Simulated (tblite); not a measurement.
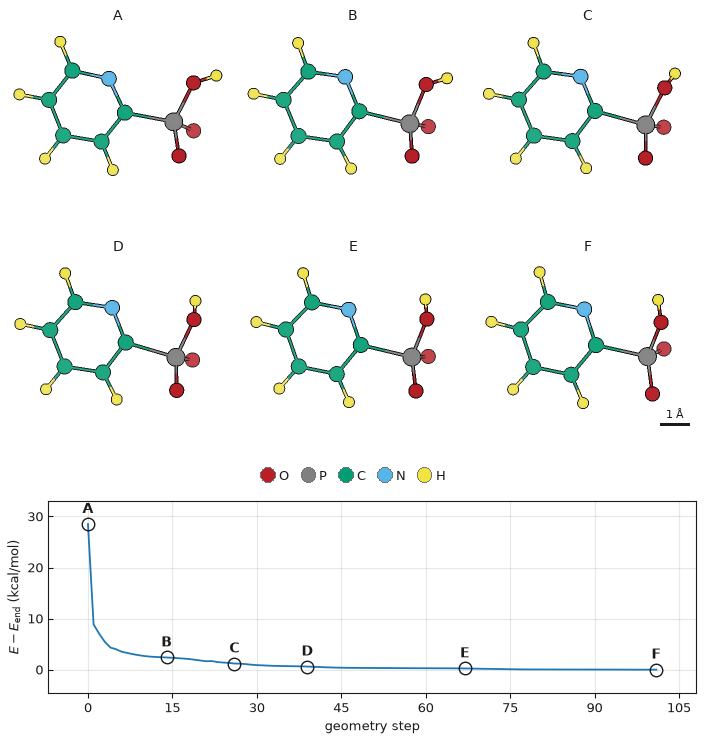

Frames of a relaxation of C5H5NO3P (charge −1), marked on the history of the run. Style: ball-and-stick. Shown at a tilt.

Level of theory: GFN2-xTB geometry optimisation, gas phase in tblite. 

### Describe the path.

The energy falls by 28.5 kcal/mol in 101 geometry steps. The largest move after the best rigid fit is that of an H atom, 1.02 Å. Largest moves by element: H 1.02 Å, O 0.48 Å, C 0.24 Å, N 0.22 Å, P 0.21 Å. Near-neighbour distances that change, for instance: O–P 1.669 → 1.494 Å, C–P 1.762 → 1.854 Å, O–P 1.709 → 1.650 Å, O–P 1.535 → 1.482 Å. Bond angles that change, for instance: O–P–O 110.8° → 121.4°, O–P–C 107.9° → 99.7°, C–C–N 117.0° → 124.0°. Groups turn about O–P by about 60°, C–P by about 20°. From step 0 to 14: an H atom moves most (0.22 Å), energy −26.1 kcal/mol. From step 14 to 26: an H atom moves most (0.32 Å), energy −1.18 kcal/mol. From step 26 to 39: an H atom moves most (0.36 Å), energy −0.60 kcal/mol. From step 39 to 67: an H atom moves most (0.20 Å), energy −0.36 kcal/mol. From step 67 to 101: an O atom moves most (0.30 Å), energy −0.24 kcal/mol.
